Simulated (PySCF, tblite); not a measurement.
# C7H12AlBrClF, a complex of two parts: infrared bands, NMR shifts, interaction energy, core binding energies and electronic excitations

What infrared bands, NMR shifts, interaction energy, core binding energies and electronic excitations should one expect for `C1C[C@@H]2CC[C@@H]2C1` with `[F][Al]([Cl])[Br]`?

Programs: tblite 0.8.0 and PySCF 2.14.0. All values are calculated, for the isolated system unless a continuum is named. Atoms count from 0, parts from 1.

## Step 1: Starting point

23 atoms, charge 0, multiplicity 1; geometry: rigid parts in contact. Parts: 1 = atoms 0–18, `C1C[C@@H]2CC[C@@H]2C1`, charge 0; 2 = atoms 19–22, `[F][Al]([Cl])[Br]`, charge 0.

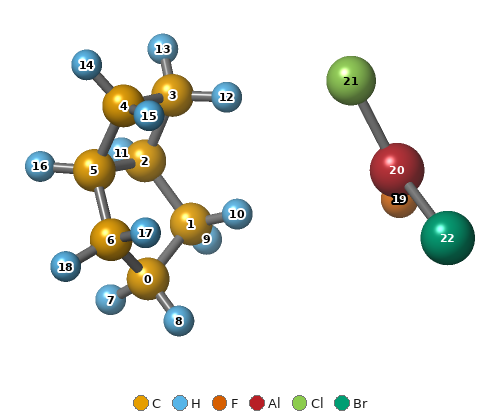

The starting geometry (carbon amber, hydrogen blue, fluorine orange, aluminium red, chlorine green, bromine teal), atoms numbered.

## Step 2: Docking the parts with GFN2-xTB

Job settings and geometry (Å):

```
{"job": {"kind": "dock", "xc": "GFN2-xTB", "basis": "xTB"}, "charge": 0, "multiplicity": 1, "parts": [{"atoms": "0-18", "charge": 0, "multiplicity": 1}, {"atoms": "19-22", "charge": 0, "multiplicity": 1}]}
C     -1.782600    -0.343732    -0.452405
C     -1.169539     0.981502     0.004347
C      0.029785     0.559002     0.854361
C      1.414364     1.091727     0.444459
C      1.799842    -0.301668    -0.077123
C      0.430199    -0.850138     0.362935
C     -0.567337    -1.230227    -0.733071
H     -2.373160    -0.774648     0.358168
H     -2.426355    -0.229261    -1.323661
H     -1.879777     1.594564     0.557790
H     -0.834418     1.548838    -0.865492
H     -0.185077     0.642950     1.919663
H      1.391066     1.873716    -0.312457
H      2.020054     1.436011     1.280430
H      2.649308    -0.753402     0.431287
H      1.972607    -0.349111    -1.150868
H      0.488629    -1.614622     1.137282
H     -0.157520    -0.991735    -1.715946
H     -0.820072    -2.289767    -0.719696
F     -1.487750     5.015100    -1.169609
Al    -0.335326     4.454830    -2.204655
Cl     1.507653     3.997737    -1.536525
Br    -1.007683     4.265678    -4.330289
```

Method: GFN2-xTB search for minima from random contacts, gas phase.

Run with:

```sh
> OMP_NUM_THREADS=1 python cluster_run.py task.json out
```

One launch serves the whole session: the jobs run in the order shown.

Standard output:

```text
step      E/eV     max force
  0    -973.35114    0.274
  1    -973.35461    0.264
  2    -973.35945    0.258
  3    -973.36586    0.376
  4    -973.37148    0.287
  5    -973.37527    0.174
  6    -973.37761    0.116
  7    -973.37976    0.190
  8    -973.38245    0.186
  9    -973.38559    0.163
 10    -973.38915    0.184
 11    -973.39349    0.227
 12    -973.39890    0.293
 13    -973.40494    0.236
 14    -973.41070    0.162
 15    -973.41544    0.159
 16    -973.41909    0.190
 17    -973.42256    0.157
 18    -973.42655    0.129
 19    -973.43099    0.147
 20    -973.43558    0.208
 21    -973.44005    0.199
 22    -973.44450    0.134
 23    -973.44661    0.361
 24    -973.45242    0.220
 25    -973.45707    0.153
 26    -973.46423    0.117
 27    -973.46867    0.130
 28    -973.47343    0.132
 29    -973.47702    0.145
 30    -973.48029    0.129
 31    -973.48415    0.119
 32    -973.48750    0.169
 33    -973.49181    0.154
 34    -973.49884    0.171
 35    -973.50780    0.221
 36    -973.51843    0.232
 37    -973.52630    0.223
 38    -973.53153    0.198
 39    -973.53584    0.344
 40    -973.54222    0.193
 41    -973.55504    0.151
 42    -973.56192    0.191
 43    -973.56898    0.170
 44    -973.57522    0.165
 45    -973.58125    0.250
 46    -973.58718    0.258
 47    -973.59281    0.185
 48    -973.59751    0.125
 49    -973.60204    0.149
 50    -973.60675    0.159
 51    -973.61086    0.148
 52    -973.61368    0.094
 53    -973.61562    0.086
 54    -973.61756    0.101
 55    -973.61983    0.094
 56    -973.62177    0.099
 57    -973.62304    0.081
 58    -973.62386    0.054
 59    -973.62435    0.049
 60    -973.62478    0.056
 61    -973.62527    0.043
 62    -973.62580    0.043
 63    -973.62626    0.039
 64    -973.62669    0.036
 65    -973.62708    0.043
 66    -973.62752    0.043
 67    -973.62800    0.055
 68    -973.62852    0.058
 69    -973.62917    0.076
 70    -973.63016    0.088
 71    -973.63156    0.086
 72    -973.63323    0.110
 73    -973.63498    0.141
 74    -973.63691    0.152
 75    -973.63942    0.141
 76    -973.64304    0.115
 77    -973.64740    0.113
 78    -973.65111    0.122
 79    -973.65346    0.101
 80    -973.65490    0.092
 81    -973.65625    0.078
 82    -973.65756    0.078
 83    -973.65865    0.090
 84    -973.65952    0.077
 85    -973.66031    0.063
 86    -973.66105    0.067
 87    -973.66205    0.070
 88    -973.66315    0.075
 89    -973.66426    0.075
 90    -973.66580    0.073
 91    -973.66732    0.095
 92    -973.66872    0.081
 93    -973.66980    0.067
 94    -973.67067    0.078
 95    -973.67138    0.065
 96    -973.67197    0.050
 97    -973.67249    0.052
 98    -973.67296    0.044
 99    -973.67341    0.047
100    -973.67392    0.060
101    -973.67457    0.071
102    -973.67535    0.080
103    -973.67609    0.055
104    -973.67663    0.047
105    -973.67705    0.043
106    -973.67748    0.052
107    -973.67790    0.049
108    -973.67823    0.035
109    -973.67846    0.028
110    -973.67867    0.036
111    -973.67892    0.044
112    -973.67925    0.038
113    -973.67964    0.042
114    -973.68002    0.053
115    -973.68035    0.046
116    -973.68062    0.035
117    -973.68086    0.034
118    -973.68107    0.031
119    -973.68128    0.040
120    -973.68150    0.038
121    -973.68171    0.032
122    -973.68189    0.031
123    -973.68198    0.021
124    -973.68203    0.016
125    -973.68208    0.018
126    -973.68214    0.021
127    -973.68222    0.022
128    -973.68231    0.020
129    -973.68239    0.019
130    -973.68246    0.020
131    -973.68256    0.022
132    -973.68271    0.030
133    -973.68296    0.039
134    -973.68335    0.044
135    -973.68387    0.053
136    -973.68449    0.069
137    -973.68519    0.081
138    -973.68607    0.083
139    -973.68720    0.082
140    -973.68846    0.089
141    -973.68964    0.067
142    -973.69061    0.062
143    -973.69138    0.080
144    -973.69170    0.091
145    -973.69263    0.062
146    -973.69318    0.054
147    -973.69367    0.047
148    -973.69402    0.046
149    -973.69450    0.053
150    -973.69509    0.048
151    -973.69575    0.041
152    -973.69607    0.055
153    -973.69643    0.047
154    -973.69661    0.030
155    -973.69688    0.029
156    -973.69703    0.031
157    -973.69736    0.040
158    -973.69760    0.035
159    -973.69784    0.028
160    -973.69804    0.030
161    -973.69828    0.034
162    -973.69857    0.040
163    -973.69891    0.042
164    -973.69931    0.044
165    -973.69978    0.048
166    -973.70014    0.060
167    -973.70055    0.072
168    -973.70099    0.042
169    -973.70164    0.047
170    -973.70229    0.053
171    -973.70338    0.087
172    -973.70437    0.099
173    -973.70557    0.080
174    -973.70649    0.077
175    -973.70750    0.090
176    -973.70882    0.089
177    -973.71177    0.102
178    -973.71330    0.113
179    -973.71544    0.085
180    -973.71673    0.064
181    -973.71755    0.132
182    -973.71856    0.107
183    -973.71932    0.065
184    -973.71993    0.041
185    -973.72038    0.043
186    -973.72089    0.044
187    -973.72130    0.044
188    -973.72172    0.040
189    -973.72214    0.047
190    -973.72251    0.042
191    -973.72280    0.031
192    -973.72302    0.030
193    -973.72320    0.029
194    -973.72337    0.031
195    -973.72352    0.039
196    -973.72367    0.033
197    -973.72380    0.029
198    -973.72390    0.017
199    -973.72396    0.016
200    -973.72401    0.015

distinct minima (kcal/mol above the one taken): 0.00 2.55 3.38 2.79
by PBE0-D3(BJ)/def2-SVP single points: 0.00 1.49 1.53 1.59
binding energy -10.956 kcal/mol
```

Wall time 70 s (1 thread of AMD EPYC 9R45, shared host).

Relaxation path:

```
step  energy from step 0 (eV)  largest force (eV/Å)
   0                   0.0000                0.2734
   8                  -0.0313                0.1859
  16                  -0.0679                0.1904
  24                  -0.1013                0.2201
  32                  -0.1364                0.1686
  40                  -0.1911                0.1937
  48                  -0.2464                0.1254
  56                  -0.2706                0.0987
  64                  -0.2756                0.0362
  72                  -0.2821                0.1097
  80                  -0.3038                0.0919
  88                  -0.3120                0.0749
  96                  -0.3208                0.0502
 104                  -0.3255                0.0468
 112                  -0.3281                0.0389
 120                  -0.3304                0.0376
 128                  -0.3312                0.0192
 136                  -0.3333                0.0697
 144                  -0.3406                0.0912
 152                  -0.3449                0.0544
 160                  -0.3469                0.0292
 168                  -0.3499                0.0415
 176                  -0.3577                0.0888
 184                  -0.3688                0.0406
 192                  -0.3719                0.0300
 200                  -0.3729                0.0145
```

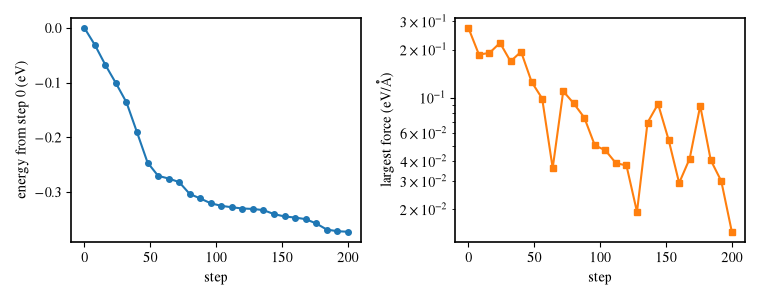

Energy and largest force along the relaxation.

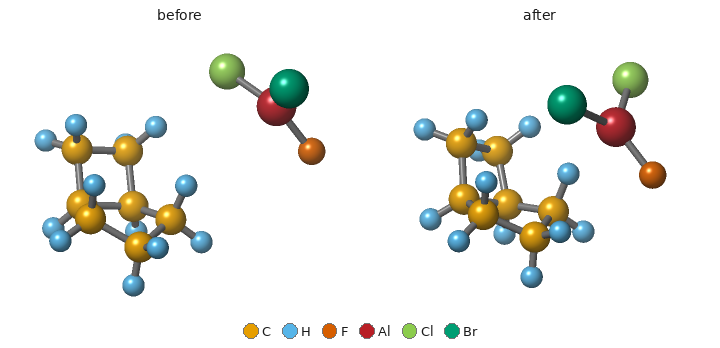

Before and after, at one scale.

Distances of close pairs at the start and the end, largest changes first:

```
     bond  before (Å)  after (Å)  change (Å)
   C1–H10       1.091      1.125      +0.034
Al20–Cl21       2.013      2.024      +0.011
Al20–Br22       2.237      2.248      +0.011
    C1–C2       1.530      1.521      -0.009
    C0–C1       1.530      1.523      -0.007
 F19–Al20       1.647      1.652      +0.004
    C0–C6       1.530      1.534      +0.004
    C2–C3       1.539      1.536      -0.003
```

Contacts between the parts in the structure taken on (a selection, picked against the atoms' radii; other short pairs can be missing):

```
     atoms  distance (Å)  kind (by distance and angle)  angle (°)
H10···Al20          1.98  inside the van der Waals sum          –
```

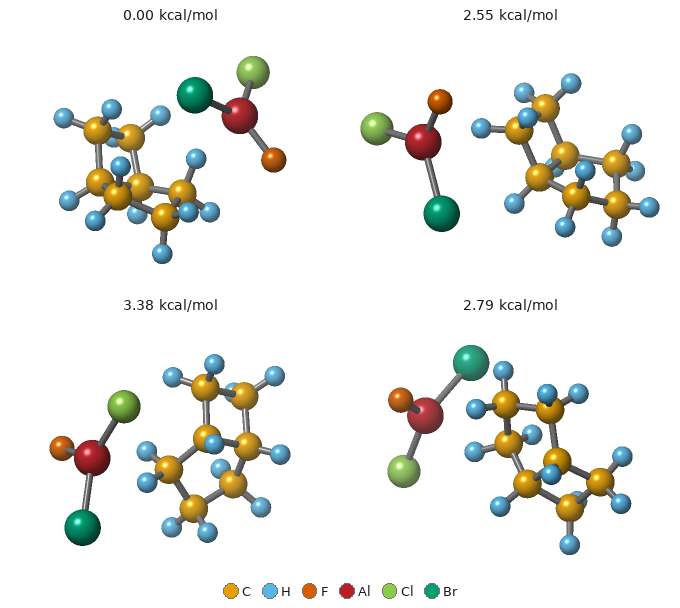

The minima found from 4 starts, with xTB energies counted from the lowest.

## Step 3: Infrared spectrum: GFN2-xTB

Job settings and geometry (Å):

```
{"job": {"kind": "ir", "xc": "GFN2-xTB", "basis": "xTB"}, "charge": 0, "multiplicity": 1, "parts": [{"atoms": "0-18", "charge": 0, "multiplicity": 1}, {"atoms": "19-22", "charge": 0, "multiplicity": 1}]}
C     -1.788181     0.229818    -0.493396
C     -0.970186     1.308823     0.204688
C      0.116595     0.559942     0.959690
C      1.562631     1.003886     0.692932
C      1.707958    -0.125486    -0.338583
C      0.363611    -0.717680     0.129415
C     -0.764538    -0.839046    -0.897955
H     -2.507059    -0.184933     0.215220
H     -2.340911     0.620402    -1.348180
H     -1.571160     1.966687     0.830581
H     -0.477461     1.956763    -0.571864
H     -0.154277     0.430756     2.007954
H      1.680774     2.020215     0.315555
H      2.208916     0.874355     1.558119
H      2.574368    -0.768989    -0.208844
H      1.683083     0.224711    -1.369112
H      0.484436    -1.624213     0.719575
H     -0.387687    -0.644723    -1.901959
H     -1.209686    -1.832251    -0.897407
F     -2.034244     3.588856    -1.721926
Al    -0.440419     3.288535    -2.033881
Cl     0.992506     4.565412    -1.390356
Br    -0.052174     1.831507    -3.701343
```

Method: GFN2-xTB harmonic vibrations, gas phase.

Standard output:

```text
mode    cm-1     km/mol
  1       1.4      0.26
  2      46.3      0.23
  3      47.8      0.65
  4      60.5      0.15
  5      72.7      0.30
  6      94.5      4.29
  7     105.0      4.21
  8     121.0      2.62
  9     148.2     29.20
 10     200.4     56.60
 11     207.0     44.30
 12     367.4     12.71
 13     376.7      0.64
 14     398.3      0.51
 15     568.2      6.85
 16     598.7     98.16
 17     615.1      0.15
 18     706.5      2.75
 19     782.7    131.84
 20     797.8      0.87
 21     838.4      5.33
 22     862.7      2.02
 23     891.4      0.09
 24     925.0      0.43
 25     964.3      1.93
 26    1003.7      0.89
 27    1008.3      2.61
 28    1011.9      0.35
 29    1046.6      0.23
 30    1050.9      0.86
 31    1107.0      0.12
 32    1138.0      0.59
 33    1159.5      0.93
 34    1160.5      0.23
 35    1164.0      2.73
 36    1184.2      0.52
 37    1189.6      0.91
 38    1218.4      0.67
 39    1227.4      0.86
 40    1248.8      0.05
 41    1253.7      0.60
 42    1267.6      1.36
 43    1286.8      0.57
 44    1297.0      0.59
 45    1310.5      1.54
 46    1319.1      0.89
 47    1405.3     11.12
 48    1470.1      0.13
 49    1474.6      7.20
 50    1484.2      3.64
 51    1496.2      8.48
 52    2561.2    614.93
 53    2968.6     18.43
 54    2975.6     43.14
 55    2980.9     36.56
 56    2992.8      3.74
 57    2994.6     18.65
 58    3002.5     13.80
 59    3004.2     21.93
 60    3010.3     87.02
 61    3020.0     39.90
 62    3022.0     47.49
 63    3028.8     71.37
```

Run time: 2.3 s. Hardware: 1 thread of AMD EPYC 9R45, shared host; peak memory 0.27 GiB.

The strongest bands and the atoms that carry them:

```
cm⁻¹  km/mol                         atoms
 200    56.6           Al20 40 %, F19 15 %
 599    98.2          Al20 67 %, Cl21 25 %
 783   131.8           F19 50 %, Al20 48 %
2561   614.9                      H10 94 %
3010    87.0  H17 35 %, H15 28 %, H16 11 %
3029    71.4            H14 62 %, H13 26 %
```

Strongest bands of the parts alone (cm⁻¹, km/mol): part 1: 2990 (107), 3009 (131), 3010 (92); part 2: 150 (32), 628 (88), 799 (137).

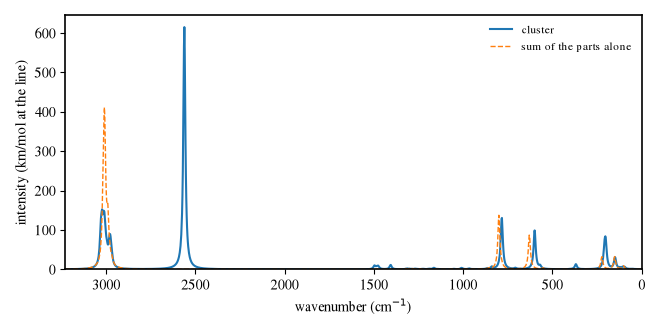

Infrared spectrum, unscaled, lines 14 cm⁻¹ wide, with the parts alone dashed.

On forming the cluster at 298.15 K and 1 atm (harmonic, kcal/mol): zero-point energy -0.36, all enthalpy terms beyond the electronic energy +0.29, −TΔS +11.21.

(Part 1 of 4 ends here.)
